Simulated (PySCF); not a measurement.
# C₅H₁₀O₂Si: what the fields show

The calculation's input:

```
{"job": {"kind": "uv", "xc": "PBE0", "basis": "def2-SVPD", "nstates": 8, "ntriplets": 3}, "charge": 0, "multiplicity": 1}
C     -2.466960    -1.308483    -0.481671
Si    -1.126504     0.022010    -0.376498
C     -1.371273     0.966349     1.289079
O     -0.542230     1.093270     2.157293
O      0.247527    -0.808937    -0.508507
C      1.596974    -0.512836    -0.467505
C      2.203268     0.174060     0.714945
C      2.104060     0.888338    -0.602606
H     -2.375733    -2.042306     0.313881
H     -3.453042    -0.861545    -0.412507
H     -2.410613    -1.839238    -1.425968
H     -1.275541     1.063479    -1.405373
H     -2.373895     1.423387     1.448397
H      2.154793    -1.310607    -0.946499
H      1.534710     0.485089     1.502100
H      3.172115    -0.155938     1.056331
H      3.001696     1.054474    -1.178114
H      1.371888     1.675751    -0.688435
```

Launched as:

```sh
OMP_NUM_THREADS=1 python probes_run.py task.json out
```

Geometry: GFN2-xTB.

Theory: PBE0/def2-SVPD, SCF density, gas phase in PySCF.

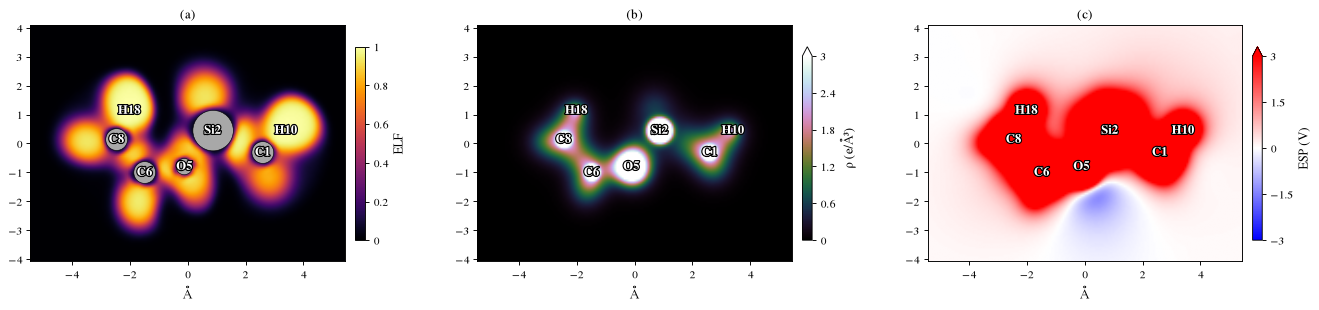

Figure 1. (a) electron localisation function; (b) electron density; (c) molecular electrostatic potential on the plane of atoms C6, C8 and H18. Grey discs cover the atomic cores in the ELF map.

Question: What does the map show?

Answer: The section cuts through C, Si, O and H sites. C–C (1.50 Å): the density is about 1.6 e/Å³ at the midpoint; the ELF peaks at about 0.90 between the atoms; localised, covalent bonding. Si–O (1.61 Å): ρ at the midpoint is about 1.2 e/Å³; the ELF peaks at about 0.85 between the atoms; a short, strongly polar bond. C–Si (1.89 Å): the density is about 0.94 e/Å³ at the midpoint; the ELF peaks at about 0.95 between the atoms: a shared electron pair. C–H (1.08 Å): ρ is about 1.9 e/Å³ halfway; the ELF climbs to about 1 towards the hydrogen, as it does in any bond to H (an ordinary covalent bond to hydrogen). C–O (1.38 Å): ρ is about 2.1 e/Å³ halfway, with its minimum of 1.8 e/Å³ about 0.5 Å from C; the ELF peaks at about 0.90 between the atoms (a shared but strongly polarised pair). The ELF also peaks beside O5, away from the bonds: lone-pair regions. In this plane, outside the dense part of the molecule, the potential is most negative (−1.3 V) near O5.

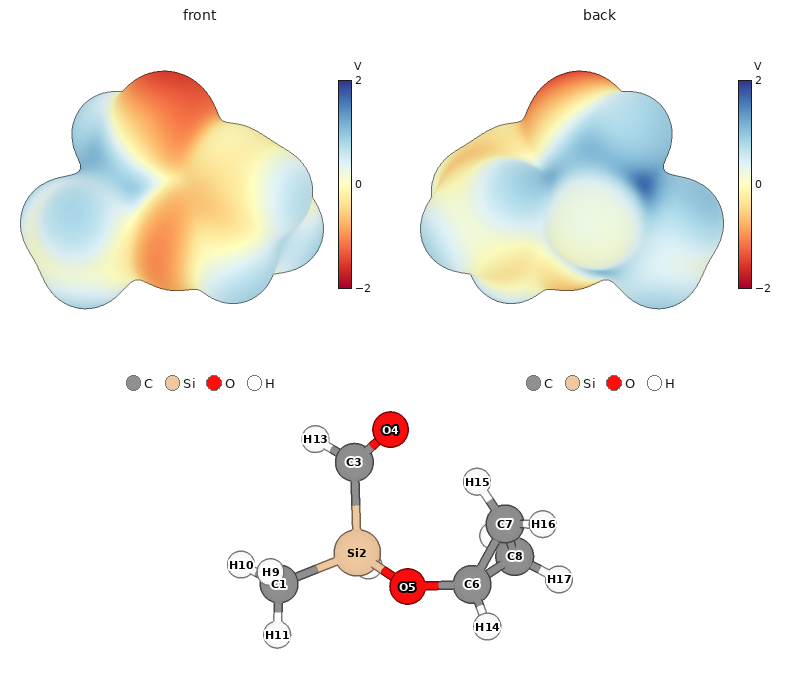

Figure 2. The electrostatic potential painted on the density surface at 0.002 e/bohr³, seen from the front and from behind; the colour scale runs from red (negative) to blue (positive). The bare structure is drawn below in the same view.

Question: Where is the surface potential most negative and most positive?

Answer: The most negative region (about −1.5 V) lies over O4, the most positive (about +1.4 V) over Si2. O4 is a likely acceptor of a hydrogen bond.

Question: What dipole moment does the calculation give?

Answer: Its dipole moment is 1.90 D.

The TDDFT PBE0/def2-SVPD run behind this (18 atoms in its input) took 2 min of wall time on one thread of Arm Neoverse N1, with a peak memory of 0.97 GiB. The host was shared, so the time is rough.
